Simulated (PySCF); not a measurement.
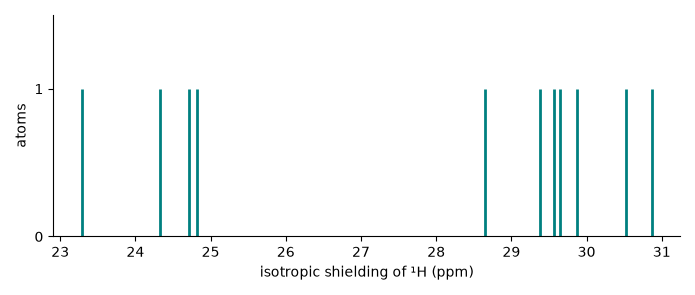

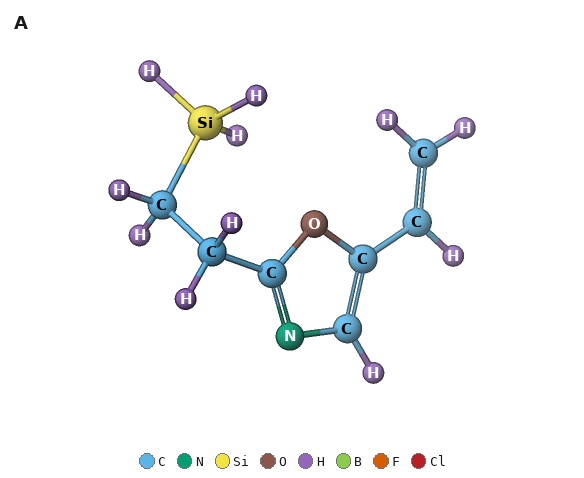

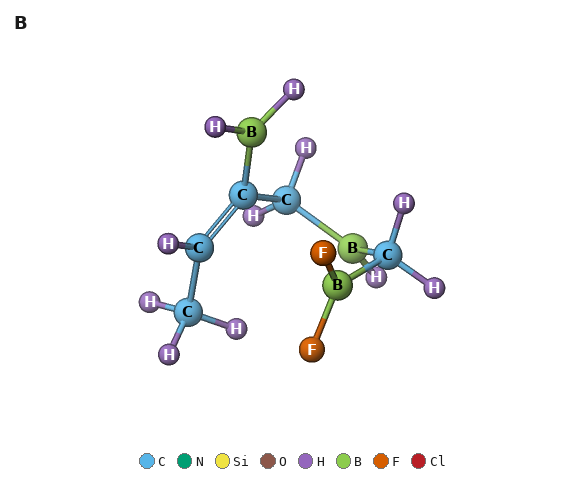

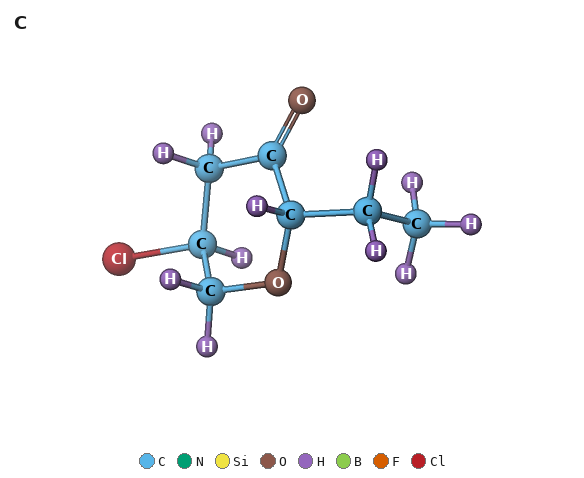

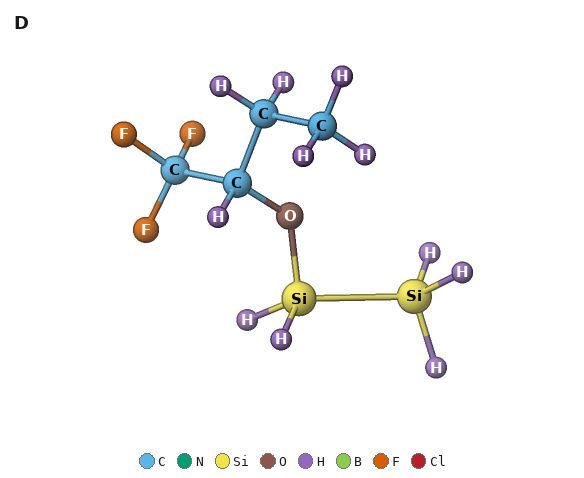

The sticks are computed shieldings of one of the molecules, for one fixed geometry (GFN2-xTB) with near-equal lines merged to their mean. Low shielding means a high chemical shift. Method: GIAO PBE0/pcSseg-1 NMR shielding, non-relativistic, gas phase (PySCF 2.14.0).

**Match the spectrum to a structure.**

B, `B/C(=C/C)CBCB(F)F`. Its 11 H atoms give lines at 23.29, 24.33, 24.72, 24.82, 28.65, 29.38, 29.56, 29.65, 29.87, 30.52, 30.87 ppm.

The geometry is semi-empirical. Around B, Si such bond lengths and angles can be off by a tenth of an ångström or more and by several degrees, and values that hang on the shape move with them.

Run times: 4 timed runs behind this (PBE0/pcSseg-1 NMR shielding; inputs of 21 atoms) took 40 to 49 s of wall time each, on one thread of Arm Neoverse V2. The hosts were shared with other jobs.
